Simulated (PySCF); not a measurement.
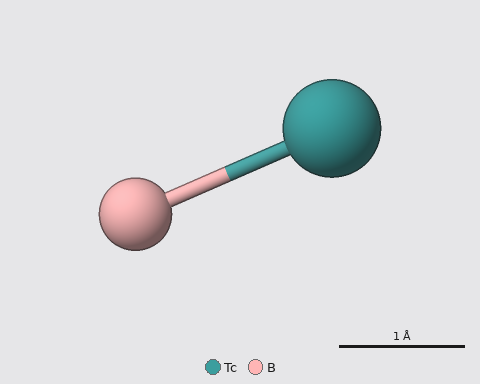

A diatomic species, drawn at its LC-wPBE/def2-TZVPP (UKS) bond length. State: neutral, triplet. Singly occupied orbitals: δ↑↑. Program: PySCF 2.14.0; Tc def2-TZVPP with ECP28, B def2-TZVPP; scalar-relativistic core potentials.

Give the equilibrium distance, the harmonic wavenumber and the dissociation energy to ground-configuration atoms with CCSD/def2-TZVPP (ROHF); HF/def2-TZVPP (ROHF); LC-wPBE/def2-TZVPP (UKS); MP2/def2-TZVPP (ROHF); PBE/def2-TZVPP (UKS); PBE0/def2-TZVPP (UKS); SCS-MP2/def2-TZVPP (ROHF); r2SCAN0/def2-TZVPP (UKS).

The species is TcB.

| level | r_e (Å) | ω_e (cm⁻¹) | D_e (eV) |
| --- | --- | --- | --- |
| CCSD/def2-TZVPP (ROHF) | 1.733 | 904 | 2.79 |
| HF/def2-TZVPP (ROHF) | 1.671 | 1057 | −0.82 |
| LC-wPBE/def2-TZVPP (UKS) | 1.720 | 879 | 3.90 |
| MP2/def2-TZVPP (ROHF) | 1.766 | 874 | 4.39 |
| PBE/def2-TZVPP (UKS) | 1.759 | 868 | 4.96 |
| PBE0/def2-TZVPP (UKS) | 1.744 | 864 | 4.14 |
| SCS-MP2/def2-TZVPP (ROHF) | 1.755 | 884 | 3.98 |
| r2SCAN0/def2-TZVPP (UKS) | 1.757 | 830 | 3.64 |

The run warned: large T1 diagnostic; the curve is not smooth near the minimum. The determinant isn't a pure spin state (⟨S²⟩ up to 2.89).
